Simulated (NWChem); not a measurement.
**Single-point calculation, with input and output: SiH₂Cl (charge −1)**

The run: single-point calculation of SiH₂Cl, charge −1. Method and program: PBE/x2c-TZVPall, RKS, dispersion D3(BJ), sfX2C (NWChem 7.3.0).

Some settings of this run were made unusual or wrong on purpose. The geometry comes from this level: GFN2-xTB.

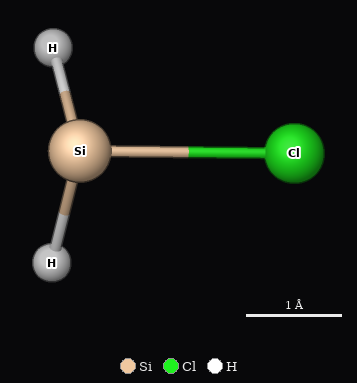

Figure 1. The input geometry (ball-and-stick view, seen at an oblique angle). Bond lengths as drawn: Cl–Si 2.29 Å and H–Si 1.49 Å.

**Input**
```
START job
TITLE "ClH2Si energy"
memory 2200 mb
charge -1

GEOMETRY units angstroms
   zmatrix
     Si
     Cl 1 2.28981
     H 1 1.491995 2 95.20094
     H 1 1.49262 3 98.76384 2 95.78484
   end
END

BASIS spherical bse
   Si library x2c-TZVPall
   Cl library x2c-TZVPall
   H library x2c-TZVPall
END

RELATIVISTIC
   x2c on
END

DFT
   xc xpbe96 cpbe96
   disp vdw 4
   grid medium
   iterations 75
   vectors input atomic swap 17 19
   print low
END

TASK dft
```

Machine: 1 thread of Intel Xeon (Sapphire Rapids), 16 GiB of memory available, shared host.

Command:
```bash
nwchem job.nw > job.out
```

**Output**
```
Northwest Computational Chemistry Package (NWChem) 7.3.0
             --------------------------------------------------------

           Job information
           ---------------

    nwchem branch   = 7.3.0
    use scalapack   = T
    input           = job.nw
    prefix          = job.
    data base       = ./job.db
    status          = startup
    nproc           =        1

           Memory information
           ------------------

    heap     =     72089594 doubles =      550.0 Mbytes
    stack    =     72089599 doubles =      550.0 Mbytes
    global   =    144179200 doubles =     1100.0 Mbytes (distinct from heap & stack)
    total    =    288358393 doubles =     2200.0 Mbytes
    verify   = yes
    hardfail = no

           Directory information
           ---------------------

  0 permanent = .
  0 scratch   = .

                                NWChem Input Module
                                -------------------

                                   ClH2Si energy
                                   -------------

 Scaling coordinates for geometry "geometry" by  1.889725989
 (inverse scale =  0.529177249)

 C1  symmetry detected

                             Geometry "geometry" -> ""
                             -------------------------

 Output coordinates in angstroms (scale by  1.889725989 to convert to a.u.)

  No.       Tag          Charge          X              Y              Z
 ---- ---------------- ---------- -------------- -------------- --------------
    1 Si                  14.0000     0.00016349     1.16921520    -0.09526425
    2 Cl                  17.0000     0.00018870    -1.11945552    -0.02304134
    3 H                    1.0000     1.13000214     1.33484503     0.86498595
    4 H                    1.0000    -1.13549882     1.32688608     0.86041639

      Atomic Mass
      -----------

      Si                27.976930
      Cl                34.968850
      H                  1.007825

 Effective nuclear repulsion energy (a.u.)      71.4973080766

            Nuclear Dipole moment (a.u.)
            ----------------------------
        X                 Y               Z
 ---------------- ---------------- ----------------
     0.0000000000     0.0000000000     0.0000000000

                                Z-matrix (user)
                                --------

 Units are Angstrom for bonds and degrees for angles

      Type          Name      I     J     K     L     M      Value
      ----------- --------  ----- ----- ----- ----- ----- ----------
    1 Stretch                  2     1                       2.28981
    2 Stretch                  3     1                       1.49200
    3 Bend                     3     1     2                95.20094
    4 Stretch                  4     1                       1.49262
    5 Bend                     4     1     3                98.76384
    6 Torsion                  4     1     3     2          95.78484

            XYZ format geometry
            -------------------
     4
 geometry
 Si                    0.00016349     1.16921520    -0.09526425
 Cl                    0.00018870    -1.11945552    -0.02304134
 H                     1.13000214     1.33484503     0.86498595
 H                    -1.13549882     1.32688608     0.86041639

 ==============================================================================
                                internuclear distances
 ------------------------------------------------------------------------------
       center one      |      center two      | atomic units |  angstroms
 ------------------------------------------------------------------------------
    2 Cl               |   1 Si               |     4.32711  |     2.28981
    3 H                |   1 Si               |     2.81946  |     1.49200
    4 H                |   1 Si               |     2.82064  |     1.49262
 ------------------------------------------------------------------------------
                         number of included internuclear distances:          3
 ==============================================================================

 ==============================================================================
                                 internuclear angles
 ------------------------------------------------------------------------------
        center 1       |       center 2       |       center 3       |  degrees
 ------------------------------------------------------------------------------
    2 Cl               |   1 Si               |   3 H                |    95.20
    2 Cl               |   1 Si               |   4 H                |    94.90
    3 H                |   1 Si               |   4 H                |    98.76
 ------------------------------------------------------------------------------
                            number of included internuclear angles:          3
 ==============================================================================

                      Basis "ao basis" -> "" (spherical)
                      -----
  [basis functions not shown]

 Summary of "ao basis" -> "" (spherical)
 ------------------------------------------------------------------------------
       Tag                 Description            Shells   Functions and Types
 ---------------- ------------------------------  ------  ---------------------
 Si                       x2c-TZVPall               13       37   5s5p2d1f
 Cl                       x2c-TZVPall               13       37   5s5p2d1f
 H                        x2c-TZVPall                4        6   3s1p

  pbe96 is a nonlocal functional; adding pw91lda local functional.

                                 NWChem DFT Module
                                 -----------------

                                   ClH2Si energy

  Caching 1-el integrals
 dft: using X2C
 allocating g_x2c                   86
 calling calc_x2c_1e_scalar
 entering x2c_1e_scalar
 x2c_1e_scalar: nu, nc =                  142                   86
 x2c INFO: the operator will be calculated in an
  uncontracted auxiliary basis
 x2c_1e_scalar: T,V,S done
 x2c_1e_scalar: u2c mem done
 x2c_1e_scalar: u2c done
 x2c_1e_scalar: dens c2u start
 x2c_1e_scalar: dens c2u step1
 x2c_1e_scalar: dens c2u done
 g_densu, g_dens(1) =                  -998                 -993
 x2c_1e_scalar: debug S:
 x2c_1e_scalar: tr(P * S) :    0.3300000E+02
 x2c_1e_scalar: debug T:
 x2c_1e_scalar: tr(P * T) :    0.7626451E+03
 x2c_1e_scalar: debug V:
 x2c_1e_scalar: tr(P * V) :   -0.1941612E+04
 x2c_1e_scalar: 1e energy :   -0.1178967E+04
 x2c_1e_scalar: calculating analytic p.Vp integrals
 x2c_1e_scalar: skipping numerical W integrals
 calling ga_pdsygv replacement sequence of routines
 calling ga_solve
 info from ga_solve:                    2
 largest element in A'X'-B':    3.5527136788005009E-014
 x2c_1e_scalar: u2c trafo of result
 leaving x2c_1e_scalar
   Time after variat. SCF:      0.4
   Time prior to 1st pass:      0.4

           Memory utilization after 1st SCF pass:
           Heap Space remaining (MW):       37.82            37815210
          Stack Space remaining (MW):       72.09            72089004

   convergence    iter        energy       DeltaE   RMS-Dens  Diis-err    time
 ---------------- ----- ----------------- --------- --------- ---------  ------
 d= 0,ls=0.0,diis     1   -751.9727613733 -8.23D+02  2.12D-01  9.96D+00     1.2
 d= 0,ls=0.0,diis     2   -752.2677023398 -2.95D-01  2.66D-02  4.04D+00     1.9
 d= 0,ls=0.0,diis     3   -752.5903822758 -3.23D-01  1.02D-02  4.84D-01     2.7
 d= 0,ls=0.0,diis     4   -752.6426744690 -5.23D-02  3.57D-03  7.76D-02     3.4
 d= 0,ls=0.0,diis     5   -752.6571000929 -1.44D-02  6.22D-04  1.63D-03     4.2
  Resetting Diis
 d= 0,ls=0.0,diis     6   -752.6572664146 -1.66D-04  2.32D-04  6.68D-04     4.9
 d= 0,ls=0.0,diis     7   -752.6573630773 -9.67D-05  8.22D-05  1.45D-05     5.7
 d= 0,ls=0.0,diis     8   -752.6573604895  2.59D-06  4.94D-05  3.45D-05     6.4
 d= 0,ls=0.0,diis     9   -752.6573653149 -4.83D-06  8.19D-06  3.40D-07     7.2
 d= 0,ls=0.0,diis    10   -752.6573653729 -5.80D-08  1.87D-06  1.92D-08     7.9

         Total DFT energy =     -752.657365372885
      One electron energy =    -1191.121432988015
           Coulomb energy =      416.944052205598
    Exchange-Corr. energy =      -49.974738349416
 Nuclear repulsion energy =       71.497308076627

    Dispersion correction =       -0.002554317679

 Numeric. integr. density =       34.000003382442

     Total iterative time =      7.6s

 Task  times  cpu:        7.9s     wall:        7.9s
 Total times  cpu:        8.0s     wall:        8.0s
```

**Outcome**

```csv
quantity,value
outcome,converged
total energy,−752.657365 hartree
dispersion energy,−0.002554 hartree
wall time,8.7 s
peak memory,0.13 GiB
```

Some settings of this run were drawn to be unusual or wrong (swap set to [17, 19]). It converged; results that depend on the unusual settings are not reference values.
